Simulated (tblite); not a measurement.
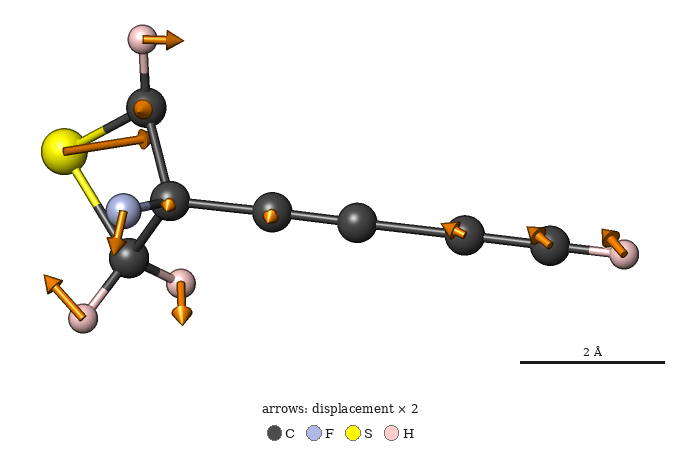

A relaxation of C$_{7}$H$_{4}$FS (multiplicity 2). The starting structure is drawn; orange arrows show the displacements, 2 times their true length. The two geometries are superimposed by the best rigid fit.

Style: ball-and-stick. Shown at a tilt.

Computed with GFN2-xTB geometry optimisation, gas phase (tblite). 

Atoms of which element are displaced furthest, and by how much?

Answer. Sulfur: up to 0.73 Å, against 0.43 Å for hydrogen.

What happened in the run?

Answer. Over 73 geometry steps the energy falls by 72.0 kJ/mol. The S atom moves most after the best rigid fit: 0.73 Å. By element the largest moves are S 0.73 Å, H 0.43 Å, F 0.34 Å, C 0.25 Å. Among the contacts that change: C–C 1.527 → 1.356 Å, C–F 1.346 → 1.400 Å, C–S 1.696 → 1.720 Å, C–S 1.813 → 1.833 Å. Bond angles that change, for instance: F–C–C 116.1° → 111.6°, C–C–H 126.3° → 130.6°, F–C–C 110.4° → 114.3°.

Timing: the GFN2-xTB geometry optimisation behind this (13 atoms in its input) took 0.52 s (wall time) on one thread of AMD EPYC 7B13, with a peak memory of 0.18 GiB. The host was shared with other jobs, which can slow a run.
